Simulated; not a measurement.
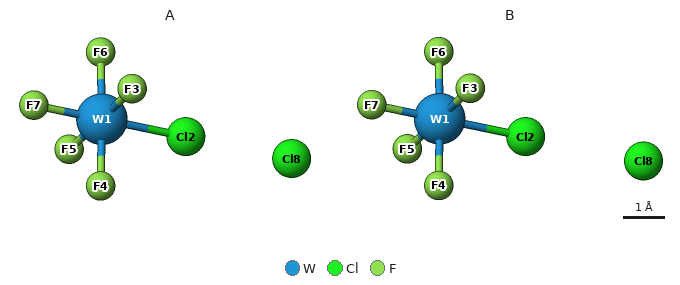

Two geometries of WCl2F5 (multiplicity 2), drawn at one scale. One is the start of a relaxation, the other its converged end. A ball-and-stick model, seen at a tilt.

Level of theory: UKS PBE/def2-SVP. Set-up: collinear spin; force threshold 0.03 eV/Å; at most 50 steps.

**Which geometry has the lower energy?**

Structure A is the relaxed one. The run was meant to prepare an end point of a later path (reaction) calculation, from a guessed geometry; whether the relaxed structure still is that end point isn't judged here. After 6 accepted moves (7 points after the start) the energy has fallen by 0.044 eV. The largest force component goes from 0.91 to 0.0078 eV/Å. The line search rejected the trial step at point 6 of the run, counted from 0. The forces were under the threshold at step 5 (counted from 0), but the run went on from there. Cl8 moves most after the best rigid fit: 0.33 Å. By element the largest moves are Cl 0.33 Å, W 0.06 Å, F 0.06 Å. Some distances before and after: Cl2–Cl8 3.237 → 2.905 Å, W1–Cl2 2.362 → 2.307 Å. Cost: 94 s on 4 threads of Arm Neoverse V2, on a shared host, peak memory 0.42 GiB.

Limits of the set-up: the start holds two separate molecules, 3.2 Å apart at their closest, whose relative position is a soft coordinate and is computed without a dispersion correction.
